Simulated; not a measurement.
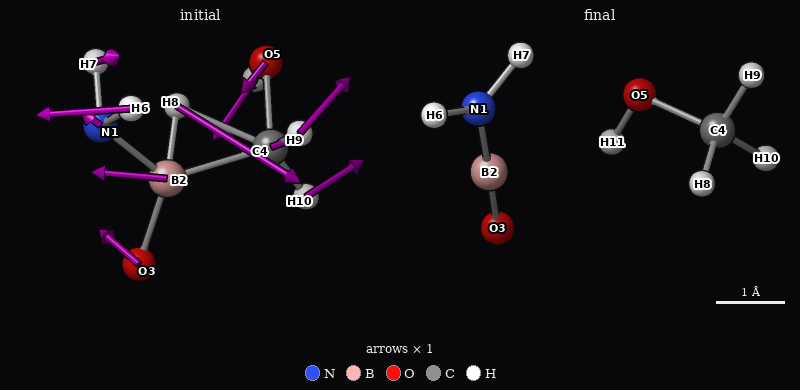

The structure of CH6BNO2 before (left) and after (right) a relaxation, at one scale. The purple arrows give the displacements, at their true length.

The picture is a ball-and-stick view, seen at a tilt.

The run was meant to prepare an end point of a later path (hydrogen shift) calculation, from a guessed geometry; whether the relaxed structure still is that end point isn't judged here.

Level of theory: UKS B3LYP-D4/def2-SVP.

Input file:
```yaml
crystal:
  periodic: [false, false, false]
  atoms:
    - { symbol: "N", position_ang: [-1.2983, -0.1522, 1.1427] }
    - { symbol: B, position_ang: [0.0815, -0.2275, 0.6266] }
    - { symbol: O, position_ang: [0.9762, -1.1459, 1.2681] }
    - { symbol: C, position_ang: [0.6618, 0.6803, -0.5983] }
    - { symbol: O, position_ang: [-0.1658, 0.3861, -1.7595] }
    - { symbol: H, position_ang: [-1.5054, 0.9093, 1.3838] }
    - { symbol: H, position_ang: [-1.9516, -0.3247, 0.3323] }
    - { symbol: H, position_ang: [-0.5584, -0.21116, -0.35277] }
    - { symbol: H, position_ang: [0.4639, 1.756, -0.2859] }
    - { symbol: H, position_ang: [1.6717, 0.4868, -0.7588] }
    - { symbol: H, position_ang: [0.1886, -0.443, -2.1111] }
magnetization:
  spin_polarized: true
basis:
  gaussian: { orbitals: def2-SVP }
hamiltonian:
  xc: b3lyp
  dispersion: d4
relax:
  f_tol: 0.02
  max_steps: 50
output:
  orbitals: {}
```

Run as
```bash
dft run input.yaml --threads 2 --pin off --max-ram 3072MiB --backend cpu --events-out ev --progress --plain --runs-dir out
```

What changed between the two?

Answer. The relaxation stopped without meeting its thresholds, so the last structure isn't shown to be converged. It used up its limit of 50 steps. The energy falls by 6.362 eV in 46 accepted moves (49 points after the start). Largest force component: 7 eV/Å at the start, 0.13 eV/Å at the end. The line search rejected the trial steps at points 17, 33, 44 of the run, counted from 0. The atom that moves furthest after the best rigid fit is H8 (2.33 Å). By element the largest moves are H 2.33 Å, B 1.18 Å, O 0.97 Å, C 0.75 Å, N 0.42 Å. Some distances before and after: B2–H8 1.170 → 3.212 Å, B2–C4 1.631 → 3.459 Å, C4–H8 1.531 → 1.108 Å, B2–O3 1.434 → 1.219 Å. Bonds break, among them: B2–C4 (1.63 → 3.46 Å), B2–H8 (1.17 → 3.21 Å). Bond angles that change, for instance: N1–B2–O3 117.4° → 179.2°, B2–N1–H6 107.4° → 123.6°, H6–N1–H7 102.0° → 116.6°.

Timing: the B3LYP-D4/def2-SVP relaxation behind this (11 atoms in its input) lasted 68 s of wall time on 2 threads of AMD EPYC 9R45 (Zen 5), with a peak memory of 0.3 GiB. The host was shared, so the time is rough. The program was a development build.
